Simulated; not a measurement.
# Stretching a chain: linear Tc chain

Runs of a linear Tc chain, by PBE; each point is a run of its own.

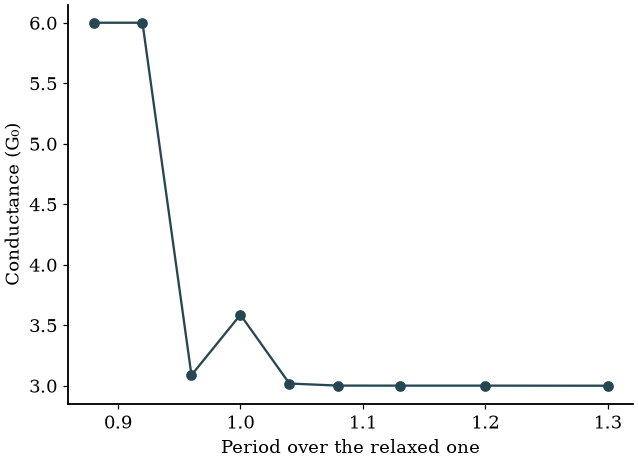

At the relaxed period the conductance is 3.59 G₀; squeezed to 0.88 of it the chain has 6.00 and drawn out to 1.30 it has 3.00. The sizes of the chain's magnetic moments add up to 0.0 μB a cell at 0.88 and 8.2 at 1.3; they cancel. They change most between 0.92 and 0.96, from 0.0 to 3.1 μB, where the conductance goes from 6.00 to 3.09 G₀; runs started from other moments may change elsewhere. The atoms stay evenly spaced along the axis here, where a real chain might bend, pair up or break. The values count the open channels of a perfect chain, without contacts. Thermal smearing keeps some of them from being whole numbers.

Values given without a source come from calculations.

Wall times in the study that this comes from, which may hold more runs than are used here (SCF and transmission, PBE, spin-polarised, Tc, 2 atoms, cutoff 500 eV), all on 4 threads of Arm Neoverse V2, shared host:

| k-mesh | runs | wall time |
| --- | --- | --- |
| 1×1×20 | 2 | 35 to 47 s each |
| 1×1×19 | 1 | 30 s |
| 1×1×18 | 1 | 34 s |
| 1×1×17 | 2 | 41 to 42 s each |
| 1×1×16 | 1 | 31 s |
| 1×1×15 | 1 | 38 s |
| 1×1×14 | 1 | 32 s |
